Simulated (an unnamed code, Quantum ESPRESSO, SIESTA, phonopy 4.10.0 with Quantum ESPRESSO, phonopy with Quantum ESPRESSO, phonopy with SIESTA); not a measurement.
**K3TeF (Pm-3m): zone-centre modes from displaced atoms**

Is this structure of K3TeF (Pm-3m) stable at the zone centre?

Program: Quantum ESPRESSO 7.5. Level of theory: DFT PBE, scalar-relativistic, plane waves, SSSP efficiency pseudopotentials (first level). Results are calculated unless marked as measured.

The structure was built from a prototype and need not be the compound's stable phase.

### Step 1. Set-up

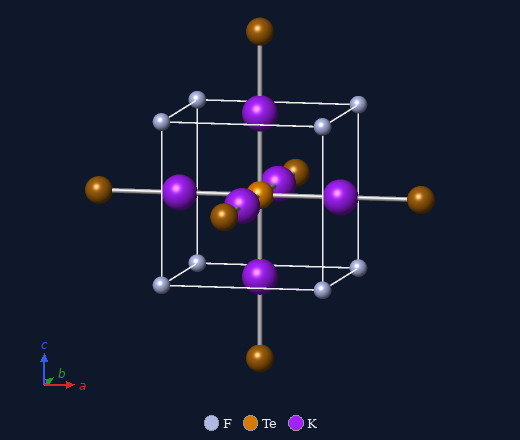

The starting structure, seen slightly off an axis (fluorine light blue, tellurium orange, potassium purple). Some periodic images of atoms are drawn too.

### Step 2. A first look

A cheap run with smearing and empty bands tells whether the crystal has a gap, which sets the smearing width and the k meshes later on.

This step: DFT PBE, scalar-relativistic, plane waves, PAW; PAW set soft_1 (unnamed code).

File input.yaml:

```yaml
crystal:
  lattice:
    - [6.821, 0.0, 0.0]
    - [0.0, 6.821, 0.0]
    - [0.0, 0.0, 6.821]
  atoms:
    - { symbol: F, position: [0.0, 0.0, 0.0] }
    - { symbol: Te, position: [0.5, 0.5, 0.5] }
    - { symbol: K, position: [0.5, 0.5, 0.0] }
    - { symbol: K, position: [0.5, 0.0, 0.5] }
    - { symbol: K, position: [0.0, 0.5, 0.5] }
kpoints:
  mp_grid: { grid: [4, 4, 4] }
hamiltonian:
  xc: pbe
  pseudopotentials: { kind: paw, paw: { folder: soft_1 } }
scf:
  occupations: { method: gaussian, width: 0.1 }
output:
  forces: true
  stress: true
  eigenvalues: true
```

The run is started by

```bash
$ dft run input.yaml --threads 4 --pin off --max-ram 9216MiB --backend cpu --events-out ev --progress --plain --runs-dir out
```

Numbers of over 12 decimals in the logs are rounded to 6 here.

What it wrote:

```text
Engine: dft, aarch64-unknown-linux-gnu
Pseudopotentials: kind: paw
Pseudopotential: F, paw, valence charge 7, recommended cutoff 420 eV (normal), soft_1/F.paw
Pseudopotential: Te, paw, valence charge 16, recommended cutoff 420 eV (normal), soft_1/Te.paw
Pseudopotential: K, paw, valence charge 9, recommended cutoff 420 eV (normal), soft_1/K.paw
Functional definition: PBE
  parameter kappa = 0.804
  parameter beta = 0.066725
  exchange = pbe_x(kappa = kappa, mu = beta*pi^2/3)
  correlation = pbe_c(beta = beta)
Crystal: 5 atoms, lattice volume = 317.354 Å³
Basis set: ecut = 420 eV, 6187 PW (Γ), exchange–correlation on 96×96×96 points (8 copies of the dense FFT grid, shifted against one another)
Bands: 30, of which v1, the nominal top of the filled ones, is band 25 counted from 1 (24 counted from 0)
Symmetry: 48 space group operations
Space group: Pm-3m (ITA 221), of the structure as read, at distance tolerance 6.8e-5 Å
[...]
Σ components = -12404.797337   (vs F -12404.797337, Δ=0.00e0)
--- Forces (eV/Å), atoms counted from 1 ---
  atom   1  F     -0.00000000    -0.00000000     0.00000000
  atom   2  Te     0.00000000    -0.00000000    -0.00000000
  atom   3  K      0.00000000    -0.00000000     0.00000000
  atom   4  K      0.00000000    -0.00000000    -0.00000000
  atom   5  K      0.00000000    -0.00000000     0.00000000
  max |Σ_I F_I| component: 1.45e-28 eV/Å
--- Stress (GPa, compression-positive) ---
       -0.729803       0.000000       0.000000
       -0.000000      -0.729803       0.000000
        0.000000       0.000000      -0.729803
  P = ⅓ Tr σ = -0.7298 GPa (-7.298 kbar)
--- Band table (eV; the first three rows and the last of 10) ---
  k-point 0: bands = [... 21 lower, -0.4803, -0.0833, -0.0833, -0.0833, 1.6045, 3.7185, 3.7185, 4.2719]
  k-point 1: bands = [... 21 lower, -0.4868, -0.1150, -0.0912, -0.0912, 1.9378, 3.5685, 3.9584, 4.2482]
  k-point 2: bands = [... 21 lower, -0.4935, -0.1369, -0.0988, -0.0988, 2.4716, 3.0010, 4.2285, 4.2285]
  k-point 9: bands = [... 21 lower, -0.9953, -0.1168, -0.1168, -0.1168, 3.7185, 3.7185, 3.7185, 4.2750]
[key lines of the parts left out:]
SCF converged after 10 iterations
Free energy (F): -12404.797337 eV
Fermi energy:    0.768415 eV
```

Wall time 1.9 s (4 threads of Arm Neoverse V1, shared host); peak memory 0.6 GiB; 7 s of CPU time.

Numbers from this step:

```
pressure          : -0.7298 GPa
gap on the k-mesh : 1.688 eV
volume per atom   : 63.47 Å³
```

A gap of 1.7 eV opens on this mesh, so the crystal is taken as an insulator; the start stands at -0.73 GPa.

### Step 3. Relaxing the cell, Quantum ESPRESSO PBE

A level has its own equilibrium cell, which is sought here. Plane waves with SSSP efficiency potentials: the basis doesn't move with the atoms and converges with the cutoff.

This step: DFT PBE, scalar-relativistic, plane waves, SSSP efficiency pseudopotentials (Quantum ESPRESSO 7.5).

File relax.py:

```python
import os
import numpy as np
from ase.io import read, write
from ase.calculators.espresso import Espresso, EspressoProfile
from ase.constraints import FixSymmetry
from ase.optimize import BFGS
from ase.filters import FrechetCellFilter

def calculator(label):
    return Espresso(profile=EspressoProfile(command='mpirun -n 4 pw.x -nk 4', pseudo_dir=os.path.abspath('pseudo')), directory=label,
                    pseudopotentials={'F': 'F.upf', 'Te': 'Te.upf', 'K': 'K.upf'}, kpts=(4, 4, 4),
                    input_data=dict(ecutwfc=81.0, ecutrho=648.0, occupations='smearing', smearing='gaussian', degauss=0.002, conv_thr=1e-10,
                                    mixing_beta=0.7, electron_maxstep=200, tprnfor=True, tstress=True, disk_io='none'))

atoms = read('POSCAR')
atoms.set_constraint(FixSymmetry(atoms, symprec=1e-3))
atoms.calc = calculator('relax')
opt = BFGS(FrechetCellFilter(atoms), trajectory='relax.traj')
if not opt.run(fmax=0.002, steps=80):
    raise RuntimeError('relaxation not converged')
print('cell', atoms.cell.cellpar().round(4), 'volume per atom', round(atoms.get_volume() / len(atoms), 4))
```

File POSCAR:

```
F  Te K 
 1.0000000000000000
     6.8209999999999997    0.0000000000000000    0.0000000000000000
     0.0000000000000000    6.8209999999999997    0.0000000000000000
     0.0000000000000000    0.0000000000000000    6.8209999999999997
 F   Te  K  
   1   1   3
Direct
  0.0000000000000000  0.0000000000000000  0.0000000000000000
  0.5000000000000000  0.5000000000000000  0.5000000000000000
  0.5000000000000000  0.5000000000000000  0.0000000000000000
  0.5000000000000000  0.0000000000000000  0.5000000000000000
  0.0000000000000000  0.5000000000000000  0.5000000000000000
```

The run is started by

```bash
$ python relax.py
```

What it wrote:

```text
[clock times left out]
Step          Energy          fmax
BFGS:    0    -5638.439848        0.294237
BFGS:    1    -5638.443462        0.288438
BFGS:    2    -5638.521554        0.033357
BFGS:    3    -5638.522767        0.004333
BFGS:    4    -5638.522736        0.000000
cell [ 6.5721  6.5721  6.5721 90.     90.     90.    ] volume per atom 56.7734
```

Hardware: 4 MPI ranks.

Step by step:

```
step  energy less that of the first step (eV)  volume (Å³)
   1                                   0.0000       317.35
   2                                  -0.0036       316.55
   3                                  -0.0817       280.76
   4                                  -0.0829       284.27
   5                                  -0.0829       283.87
```

```csv
"conventional cell, symmetrised",before,after,change
a (Å),6.821,6.572,-3.6 %
b (Å),6.821,6.572,-3.6 %
c (Å),6.821,6.572,-3.6 %
volume (Å³/atom),63.47,56.77,-10.6 %
```

Final coordinates:

```
CELL_PARAMETERS angstrom
6.57211 0.00000 0.00000
0.00000 6.57211 0.00000
0.00000 0.00000 6.57211
ATOMIC_POSITIONS crystal
F 0.00000 0.00000 0.00000
Te 0.50000 0.50000 0.50000
K 0.50000 0.50000 0.00000
K 0.50000 0.00000 0.50000
K 0.00000 0.50000 0.50000
```

Numbers from this step:

* volume per atom: 56.77 Å³

The cutoff is raised for this step, since the stress converges more slowly than the forces and a low one would shrink the cell.

### Step 4. Displaced cells, Quantum ESPRESSO PBE (own cell)

At the zone centre all cells move alike, so single atoms of the unit cell are moved, by 0.03 Å along the few directions that symmetry leaves unlike.

File forces.py:

```python
import os
import numpy as np
from ase.io import read, write
from ase.calculators.espresso import Espresso, EspressoProfile
from glob import glob

def calculator(label):
    return Espresso(profile=EspressoProfile(command='mpirun -n 4 pw.x -nk 4', pseudo_dir=os.path.abspath('pseudo')), directory=label,
                    pseudopotentials={'F': 'F.upf', 'Te': 'Te.upf', 'K': 'K.upf'}, kpts=(4, 4, 4),
                    input_data=dict(ecutwfc=60.0, ecutrho=480.0, occupations='smearing', smearing='gaussian', degauss=0.002, conv_thr=1e-10,
                                    mixing_beta=0.7, electron_maxstep=200, tprnfor=True, tstress=False, disk_io='none'))

forces = []
for name in sorted(glob('POSCAR-*')):
    atoms = read(name, format='vasp')
    atoms.calc = calculator(name.replace('POSCAR', 'disp'))
    forces.append(atoms.get_forces())
    print(name, 'energy', round(atoms.get_potential_energy(), 6), 'eV  largest force', round(float(abs(forces[-1]).max()), 5), 'eV/A', flush=True)
np.save('forces.npy', np.array(forces))
```

File POSCAR:

```
F  Te K 
 1.0000000000000000
     6.5721110999999981    0.0000000000000000    0.0000000000000000
     0.0000000000000000    6.5721110999999981    0.0000000000000000
     0.0000000000000000    0.0000000000000000    6.5721110999999981
 F   Te  K  
   1   1   3
Direct
  0.0000000000000000  0.0000000000000000  0.0000000000000000
  0.5000000000000000  0.5000000000000000  0.5000000000000000
  0.5000000000000000  0.5000000000000000  0.0000000000000000
  0.5000000000000000  0.0000000000000000  0.5000000000000000
  0.0000000000000000  0.5000000000000000  0.5000000000000000
```

File displace.py:

```python
import phonopy
from phonopy.interface.calculator import read_crystal_structure, write_supercells_with_displacements

cell, info = read_crystal_structure('POSCAR', interface_mode='vasp')
ph = phonopy.Phonopy(cell, supercell_matrix=[1, 1, 1], primitive_matrix='P')
ph.generate_displacements(distance=0.03)
write_supercells_with_displacements('vasp', ph.supercell, ph.supercells_with_displacements)
ph.save('phonopy_disp.yaml')
print(len(ph.supercells_with_displacements), 'displaced supercells of', len(ph.supercell), 'atoms')
```

The run is started by

```bash
$ python displace.py
$ python forces.py
```

What it wrote:

```text
POSCAR-001 energy -5638.515242 eV  largest force 0.01019 eV/A
POSCAR-002 energy -5638.513607 eV  largest force 0.10049 eV/A
POSCAR-003 energy -5638.514312 eV  largest force 0.07861 eV/A
```

The largest force components lie between 0.010 and 0.10 eV/Å. The forces are taken at 60 Ry, well under the cutoff of the relaxation, so they carry a larger basis error.

### Step 5. Force constants by phonopy, Quantum ESPRESSO PBE (own cell)

Forces over shifts give the constants, symmetry fills in the rest, and the drift of the forces is removed so that the acoustic modes vanish at Γ.

File phonons.py:

```python
import numpy as np
import phonopy

ph = phonopy.load('phonopy_disp.yaml', produce_fc=False, is_nac=False)
f = np.load('forces.npy')
ph.forces = f - f.mean(axis=1, keepdims=True)
ph.produce_force_constants()
ph.symmetrize_force_constants()
ph.run_qpoints([[0, 0, 0]])
print('THz', np.round(ph.qpoints.frequencies[0], 3))
ph.set_irreps([0, 0, 0], degeneracy_tolerance=0.05)
ph.show_irreps()
```

The run is started by

```bash
$ python phonons.py
```

What it wrote:

```text
THz [-2.594 -2.594 -2.594 -1.203 -1.203 -1.203 -0.    -0.    -0.     1.949
  1.949  1.949  5.334  5.334  5.334]

-------------------------------
  Irreducible representations
-------------------------------
q-point: [0. 0. 0.]
Point group: m-3m
Point group at q-point: m-3m

Original rotation matrices:

     1         2         3         4         5         6
 --------  --------  --------  --------  --------  --------
  1  0  0  -1  0  0   0 -1  0   0  1  0  -1  0  0   1  0  0
  0  1  0   0 -1  0   1  0  0  -1  0  0   0 -1  0   0  1  0
  0  0  1   0  0 -1   0  0  1   0  0 -1   0  0  1   0  0 -1

     7         8         9        10        11        12
 --------  --------  --------  --------  --------  --------
  0  1  0   0 -1  0   1  0  0  -1  0  0   0 -1  0   0  1  0
 -1  0  0   1  0  0   0 -1  0   0  1  0  -1  0  0   1  0  0
  0  0  1   0  0 -1   0  0 -1   0  0  1   0  0 -1   0  0  1

    13        14        15        16        17        18
 --------  --------  --------  --------  --------  --------
 -1  0  0   1  0  0   0  1  0   0 -1  0   0  0  1   0  0 -1
  0  1  0   0 -1  0   1  0  0  -1  0  0   1  0  0  -1  0  0
  0  0 -1   0  0  1   0  0 -1   0  0  1   0  1  0   0 -1  0

    19        20        21        22        23        24
 --------  --------  --------  --------  --------  --------
  0  0  1   0  0 -1   0  0  1   0  0 -1   0  0  1   0  0 -1
  0 -1  0   0  1  0  -1  0  0   1  0  0   0  1  0   0 -1  0
  1  0  0  -1  0  0   0 -1  0   0  1  0  -1  0  0   1  0  0

    25        26        27        28        29        30
 --------  --------  --------  --------  --------  --------
  0  0 -1   0  0  1   0  0 -1   0  0  1   0  0 -1   0  0  1
  1  0  0  -1  0  0   0 -1  0   0  1  0  -1  0  0   1  0  0
  0 -1  0   0  1  0  -1  0  0   1  0  0   0  1  0   0 -1  0

    31        32        33        34        35        36
 --------  --------  --------  --------  --------  --------
  0  0 -1   0  0  1   0  1  0   0 -1  0   1  0  0  -1  0  0
[...]
37        38        39        40        41        42
 --------  --------  --------  --------  --------  --------
[...]
43        44        45        46        47        48
 --------  --------  --------  --------  --------  --------
[...]
Transformation matrix:

 1.000  0.000  0.000
 0.000  1.000  0.000
 0.000  0.000  1.000

Rotation matrices after transformation matrix:

     E         i        C4        S4       C4^2       sgh
 --------  --------  --------  --------  --------  --------
[...]
C4        S4       C4^2       sgh       C2        sgd
 --------  --------  --------  --------  --------  --------
[...]
C4^2       sgh       C2        sgd       C3        S6
 --------  --------  --------  --------  --------  --------
[...]
C2        sgd       C3        S6        C4        S4
 --------  --------  --------  --------  --------  --------
[...]
C3        S6        C2        sgd       C3        S6
 --------  --------  --------  --------  --------  --------
[...]
C4        S4        C3        S6        C4        S4
 --------  --------  --------  --------  --------  --------
[...]
0  1  0   0 -1  0   0  0  1   0  0 -1   0  0  1   0  0 -1
  1  0  0  -1  0  0   1  0  0  -1  0  0   0 -1  0   0  1  0

    C3        S6        C2        sgd       C3        S6
 --------  --------  --------  --------  --------  --------
  0 -1  0   0  1  0  -1  0  0   1  0  0   0 -1  0   0  1  0
  0  0  1   0  0 -1   0  0  1   0  0 -1   0  0 -1   0  0  1
 -1  0  0   1  0  0   0  1  0   0 -1  0   1  0  0  -1  0  0

    C2        sgd       C3        S6        C4        S4
 --------  --------  --------  --------  --------  --------
 -1  0  0   1  0  0   0  1  0   0 -1  0   1  0  0  -1  0  0
  0  0 -1   0  0  1   0  0 -1   0  0  1   0  0 -1   0  0  1
  0 -1  0   0  1  0  -1  0  0   1  0  0   0  1  0   0 -1  0

Character table:

  1 (  -2.594): T1u
    ( 3,   0.0) ( 3, 180.0) ( 1,   0.0) ( 1, 180.0) ( 1, 180.0) ( 1,   0.0)
    ( 1,   0.0) ( 1, 180.0) ( 1, 180.0) ( 1,   0.0) ( 1, 180.0) ( 1,   0.0)
    ( 1, 180.0) ( 1,   0.0) ( 1, 180.0) ( 1,   0.0) ( 0,   0.0) ( 0,   0.0)
    ( 1, 180.0) ( 1,   0.0) ( 0,   0.0) ( 0,   0.0) ( 1,   0.0) ( 1, 180.0)
    ( 0,   0.0) ( 0,   0.0) ( 1, 180.0) ( 1,   0.0) ( 0,   0.0) ( 0,   0.0)
    ( 1,   0.0) ( 1, 180.0) ( 0,   0.0) ( 0,   0.0) ( 1,   0.0) ( 1, 180.0)
    ( 0,   0.0) ( 0,   0.0) ( 1, 180.0) ( 1,   0.0) ( 0,   0.0) ( 0,   0.0)
    ( 1, 180.0) ( 1,   0.0) ( 0,   0.0) ( 0,   0.0) ( 1,   0.0) ( 1, 180.0)

  4 (  -1.203): T2u
    ( 3,   0.0) ( 3, 180.0) ( 1, 180.0) ( 1,   0.0) ( 1, 180.0) ( 1,   0.0)
    ( 1, 180.0) ( 1,   0.0) ( 1, 180.0) ( 1,   0.0) ( 1,   0.0) ( 1, 180.0)
    ( 1, 180.0) ( 1,   0.0) ( 1,   0.0) ( 1, 180.0) ( 0,   0.0) ( 0,   0.0)
    ( 1,   0.0) ( 1, 180.0) ( 0,   0.0) ( 0,   0.0) ( 1, 180.0) ( 1,   0.0)
    ( 0,   0.0) ( 0,   0.0) ( 1,   0.0) ( 1, 180.0) ( 0,   0.0) ( 0,   0.0)
    ( 1, 180.0) ( 1,   0.0) ( 0,   0.0) ( 0,   0.0) ( 1, 180.0) ( 1,   0.0)
    ( 0,   0.0) ( 0,   0.0) ( 1,   0.0) ( 1, 180.0) ( 0,   0.0) ( 0,   0.0)
    ( 1,   0.0) ( 1, 180.0) ( 0,   0.0) ( 0,   0.0) ( 1, 180.0) ( 1,   0.0)

  7 (  -0.000): T1u
[...]
10 (   1.949): T1u
[...]
13 (   5.334): T1u
    ( 3,   0.0) ( 3, 180.0) ( 1,   0.0) ( 1, 180.0) ( 1, 180.0) ( 1,   0.0)
    ( 1,   0.0) ( 1, 180.0) ( 1, 180.0) ( 1,   0.0) ( 1, 180.0) ( 1,   0.0)
    ( 1, 180.0) ( 1,   0.0) ( 1, 180.0) ( 1,   0.0) ( 0,   0.0) ( 0,   0.0)
    ( 1, 180.0) ( 1,   0.0) ( 0,   0.0) ( 0,   0.0) ( 1,   0.0) ( 1, 180.0)
    ( 0,   0.0) ( 0,   0.0) ( 1, 180.0) ( 1,   0.0) ( 0,   0.0) ( 0,   0.0)
    ( 1,   0.0) ( 1, 180.0) ( 0,   0.0) ( 0,   0.0) ( 1,   0.0) ( 1, 180.0)
    ( 0,   0.0) ( 0,   0.0) ( 1, 180.0) ( 1,   0.0) ( 0,   0.0) ( 0,   0.0)
    ( 1, 180.0) ( 1,   0.0) ( 0,   0.0) ( 0,   0.0) ( 1,   0.0) ( 1, 180.0)
```

Numbers from this step:

| Quantity | Value |
| --- | --- |
| highest optical zone-centre mode (no LO-TO term) | 177.9 cm⁻¹ |
| lowest optical zone-centre mode | -86.54 cm⁻¹ |

No LO-TO term; unit eigenvectors of the mass-weighted matrix. The modes at Γ (shares of kinetic energy by element, %) (negative means imaginary):

```
mode  frequency (cm⁻¹)  symmetry  F %  Te %  K %
   1             -86.5       T1u   69     1   30
   2             -86.5       T1u   69     1   30
   3             -86.5       T1u   69     1   30
   4             -40.1       T2u    0     0  100
   5             -40.1       T2u    0     0  100
   6             -40.1       T2u    0     0  100
   7               0.0       T1u    7    48   44
   8               0.0       T1u    7    48   44
   9               0.0       T1u    7    48   44
  10              65.0       T1u   24    32   44
  11              65.0       T1u   24    32   44
  12              65.0       T1u   24    32   44
  13             177.9       T1u    0    18   81
  14             177.9       T1u    0    18   81
  15             177.9       T1u    0    18   81
```

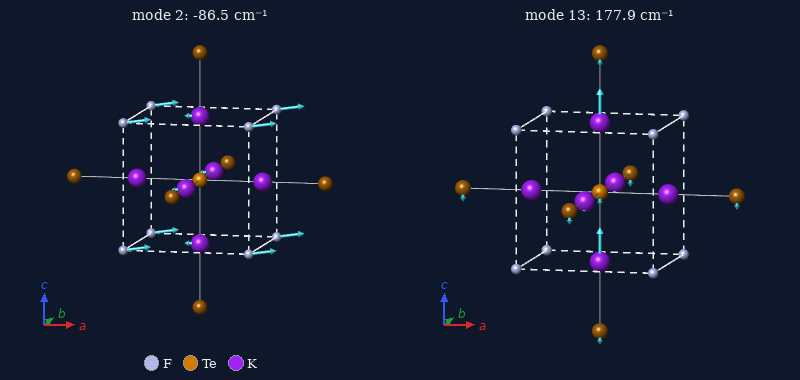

Displacement patterns of modes 2 and 13 at Γ; arrows are exaggerated. Some periodic images of atoms are drawn too.

The lowest optical mode at Γ is imaginary, 87i cm⁻¹.

### Step 6. Summary of results

- space group after relaxation: Pm-3m
- highest optical zone-centre mode (no LO-TO term) (first level): 177.9 cm⁻¹

With Quantum ESPRESSO PBE the optical modes of K3TeF at the zone centre run from 87i to 178 cm⁻¹, so the structure is a saddle point at this level. Without the LO-TO term the highest polar mode is the transverse one. Run on this crystal but set aside and not shown: SIESTA PBE DZP (a faulty published potential; it missed the first level by 26 % in the root mean square). No LO-TO term was added to the displaced-cell results, so polar modes near Γ lack their splitting. Left out of this account: PBE with numerical atomic orbitals (DZP), PseudoDojo NC converted to PSML, since a potential file or the pair correction is known to be faulty here. What is said of the levels holds for those shown. These are harmonic frequencies at zero temperature: anharmonic shifts and linewidths and thermal expansion are left out. Spin-orbit coupling is left out, which can matter for the heavy elements here. The structure is a hypothetical one, built on a prototype.

[Host names and launcher messages were left out of these logs when they were recorded.]

[Logs are printed without paths, hosts, clocks, repeated set-up lines and the standing remarks that a program may print on its own settings, such as how far it seeks lower states.]

[Hosts, paths, dates, database ids (printed as entryN), source tags and the programs' standing remarks are cut or masked in the printed files.]
